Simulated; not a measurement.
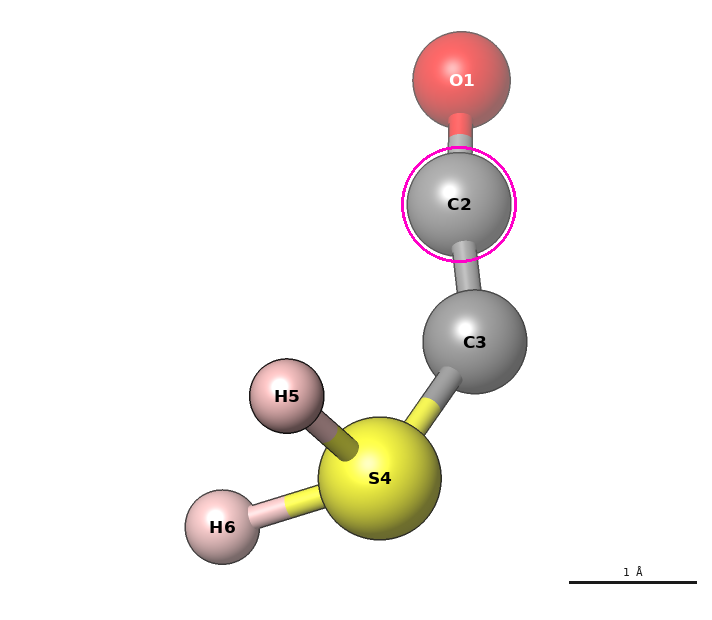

Orthographic view. Atoms fade into the background with distance from the viewer. The geometry was computed by an optimisation with PBE-D4/def2-SVP. No frequency run is at hand to confirm it as a minimum.

Q: Name the neighbours of the circled atom.

A: The circled atom is C2; it is bonded to O1, C3.

Q: Which atom is farthest from the viewer?

A: O1, 1.6 Å behind the mean position.

Q: What is the shortest path along bonds from the circled atom to H6?

A: C2–C3–S4–H6, 3 bonds; through space the two are 3.36 Å apart.

Q: Which atom is nearest the viewer?

A: H5, 1.8 Å in front of the mean position.

Run time: the calculation behind this (6 atoms in its input) took 6 s of wall time on 2 threads of Intel Xeon 6975P-C. The host was shared, so the time is rough. The program was a development build.
